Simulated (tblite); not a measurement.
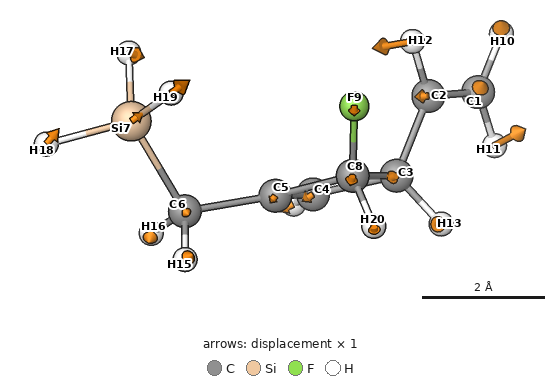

This is a relaxation of C₇H₁₁FSi. The starting structure is drawn; orange arrows show the displacements, at their true length. The two geometries are superimposed by the best rigid fit.

Style: ball-and-stick. Shown at a tilt.

Theory: GFN2-xTB geometry optimisation, gas phase (tblite). 

Which element moves most?

Hydrogen: up to 0.90 Å, against 0.40 Å for carbon.

Describe the change and its energy.

Over 119 geometry steps the energy falls by 8.43 kcal/mol. The atom that moves furthest after the best rigid fit is an H atom (0.90 Å). By element the largest moves are H 0.90 Å, C 0.40 Å, Si 0.25 Å, F 0.20 Å. Near-neighbour distances that change, for instance: C–C 1.573 → 1.470 Å, C–Si 1.864 → 1.920 Å, H–Si 1.496 → 1.459 Å, C–C 1.347 → 1.320 Å. Bond angles that change, for instance: C–C–Si 115.1° → 110.5°, C–C–H 118.9° → 114.9°, C–C–C 132.9° → 136.7°. Among other motions, torsion angles change about C–C by about 35°.

Run time: the GFN2-xTB geometry optimisation behind this (20 atoms in its input) took 1 s of wall time on one thread of Arm Neoverse V1, with a peak memory of 0.18 GiB. The host was shared with other jobs.
